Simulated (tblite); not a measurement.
## C3HF3N2O: frequency calculation

System: C3HF3N2O, SMILES FC(F)(F)c1nnco1.
Method: GFN2-xTB harmonic vibrations, gas phase (tblite 0.8.0).

It belongs to a series of runs on one base structure; here: H replaced by C(F)(F)F.

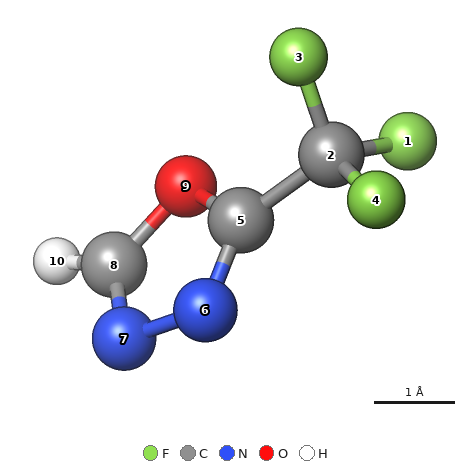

Figure 1. The structure as given in the input (ball-and-stick view, seen at a tilt; atoms are numbered from 1 in the order of the input). Bond lengths as drawn: C–C 1.50 Å, C–F 1.33 to 1.34 Å, C–H 1.07 Å, C–N 1.29 Å, C–O 1.34 to 1.35 Å and N–N 1.34 Å.

Input
```
{"job": {"kind": "ir", "xc": "GFN2-xTB", "basis": "xTB"}, "charge": 0, "multiplicity": 1}
F     -2.135567    -0.223529     1.248739
C     -1.565616     0.159881     0.099309
F     -1.829475     1.464486    -0.047478
F     -2.171364    -0.487955    -0.887405
C     -0.090516    -0.097591     0.112308
N      0.591531    -0.842323    -0.693527
N      1.867389    -0.768167    -0.297723
C      1.899749     0.015522     0.726362
O      0.685691     0.482145     1.046568
H      2.757061     0.302183     1.299082
```

The first line tells a small driver script what to run in tblite; the rest is the geometry in Å.

Run on 1 CPU thread, shared host.

Launch command:
```bash
OMP_NUM_THREADS=1 python <driver script> task.json out
```

The program's output
```
mode    cm-1     km/mol
  1      17.3      5.71
  2     131.9      1.77
  3     148.1      4.44
  4     356.2      9.84
  5     366.0      0.14
  6     375.8      2.36
  7     496.9     17.06
  8     521.2     10.34
  9     667.6     10.05
 10     686.8     26.80
 11     733.3      5.97
 12     829.9      2.22
 13     963.0     40.63
 14     963.8     36.60
 15    1058.3    319.55
 16    1059.7     26.94
 17    1079.8    154.92
 18    1106.5    132.57
 19    1123.0    151.24
 20    1205.0     26.83
 21    1292.0    145.29
 22    1477.9     53.57
 23    1549.2     28.68
 24    3201.7      4.56
```

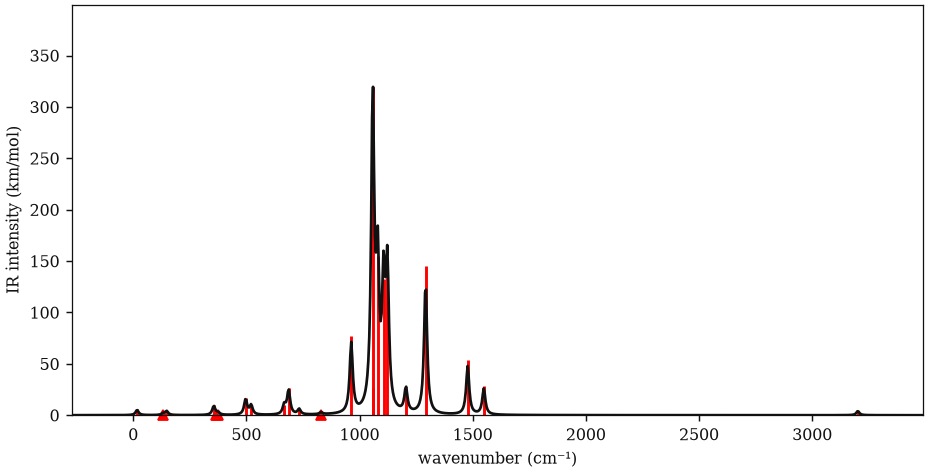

Figure 2. Harmonic infrared spectrum, unscaled: sticks (degenerate modes added up, dark ones marked on the axis) with a Lorentzian envelope of 16 cm⁻¹ full width, scaled to the tallest stick. 24 modes from 17 to 3202 cm⁻¹, none imaginary. The strongest line is at 1058 cm⁻¹ (320 km/mol).

Key numbers

```csv
quantity,value
outcome,converged
total energy,−843.9753 eV
zero-point energy,30.6080 kcal/mol
peak memory,0.18 GiB
```

Cost: the GFN2-xTB harmonic vibrations run behind this (10 atoms in its input) took 0.19 s of wall time on one thread of Arm Neoverse V2. The machine was shared, so the time is rough.
